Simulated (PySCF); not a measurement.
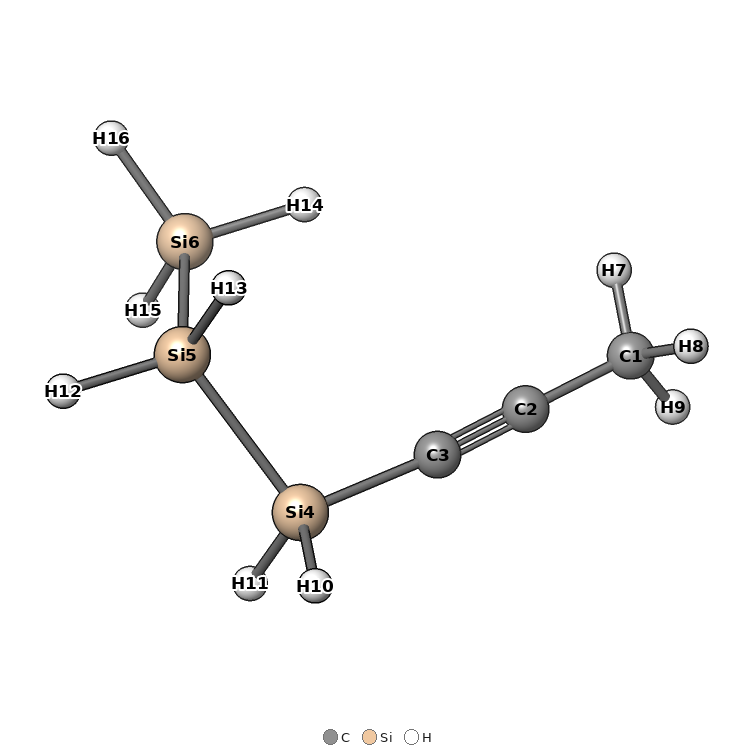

Computed geometry: PBE0-D3(BJ)/def2-SVP optimisation. No frequency run is at hand to confirm it as a minimum. Method: B3LYP/pcJ-1 indirect spin-spin coupling, non-relativistic, gas phase (PySCF 2.14.0). Isotopes: 13C, 1H, 29Si.

Give the spin–spin coupling constants of these pairs, with the number of bonds between them: Si4/H10, Si5/Si6, C2/Si4, Si4/H12, Si4/H13, Si5/H11, C1/Si4, C2/Si5.

```
    pair  bonds apart  J (Hz)
Si4, H10            1  −229.8
Si5, Si6            1    67.9
 C2, Si4            2   −19.0
Si4, H12            2    −9.0
Si4, H13            2    −3.8
Si5, H11            2   −11.4
 C1, Si4            3    −2.1
 C2, Si5            3    −3.1
```

The B3LYP/pcJ-1 indirect spin-spin coupling run behind this (16 atoms in its input) needed 3.4 min on one thread of Intel Xeon at 2.5 GHz, with a peak memory of 1.3 GiB. The host was shared, so the time is rough.
